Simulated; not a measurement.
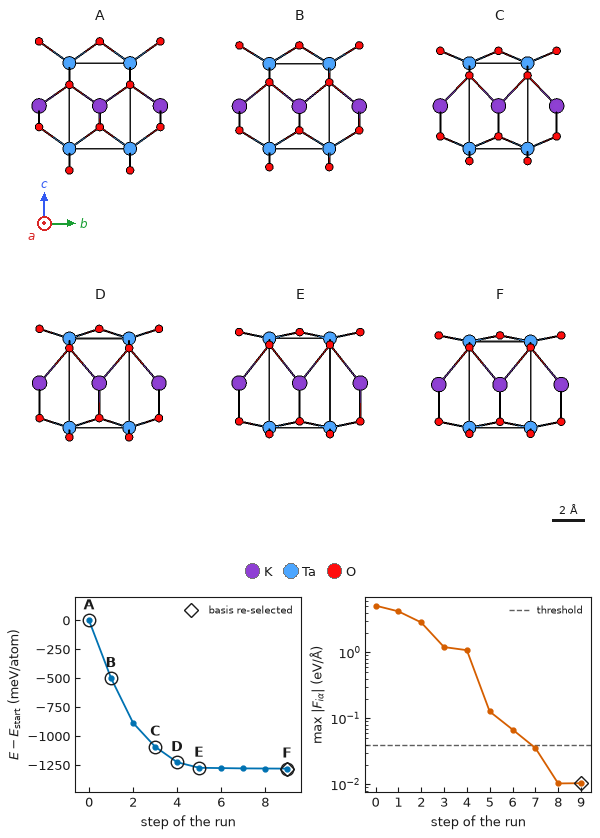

Frames of a relaxation of crystalline KTaO2 (a generated structure, set up in P-4m2) (coarse preliminary run), marked on the history of the run. The picture is a ball-and-stick view of the cell of the calculation, seen along the a axis.

These are results of DFT PBE, scalar-relativistic, plane waves, PAW, not measurements. Set-up: plane-wave cutoff 420 eV; k-point mesh 4 × 4 × 4; occupations gaussian; smearing width 0.1 eV; collinear spin; cell and atoms relaxed; force threshold 0.04 eV/Å; at most 70 steps.

**What happens along the run?**

After 8 accepted moves (9 points after the start) the energy has fallen by 1279 meV per atom. The largest force component goes from 5.1 to 0.01 eV/Å. Pressure: −10.10 GPa at the start and −0.15 GPa at the end. At 1 point the geometry stayed and the basis and grid were re-selected for the new cell (energy shift of 1.0 meV per atom at most each time). The largest moves relative to the cell, 0.99 Å, are those of O atoms. Ta and K stay in place. Cell: a = b 3.802 → 3.835 Å (+0.9 %), c 5.366 → 5.403 Å (+0.7 %). Volume +2.4 %. Among the contacts that change: K–O 2.318 → 3.013 Å, O–Ta 2.336 → 1.954 Å. Bond angles that change, for instance: Ta–O–Ta 108.9° → 157.8°, O–Ta–O 108.9° → 157.8°, O–K–O 110.2° → 79.0°. The space group stays P-4m2 (No. 115). The program noted that the starting moments weren't kept. Cost: 2.5 min on 1 thread of Intel(R) Xeon(R) Processor @ 2.50GHz (Skylake/Cascade Lake), with other jobs on the host, peak memory 0.41 GiB. Energy changes below include the shifts from bases selected anew. From step 0 to 1: O atoms move most (0.19 Å), volume −3.5 %, energy −498 meV per atom. From step 1 to 3: O atoms move most (0.39 Å), volume −4.9 %, energy −592 meV per atom. From step 3 to 4: O atoms move most (0.20 Å), volume +9.9 %, energy −134 meV per atom. From step 4 to 5: O atoms move most (0.20 Å), volume +3.0 %, energy −48.2 meV per atom. From step 5 to 9: volume −1.4 %, energy −7.2 meV per atom.
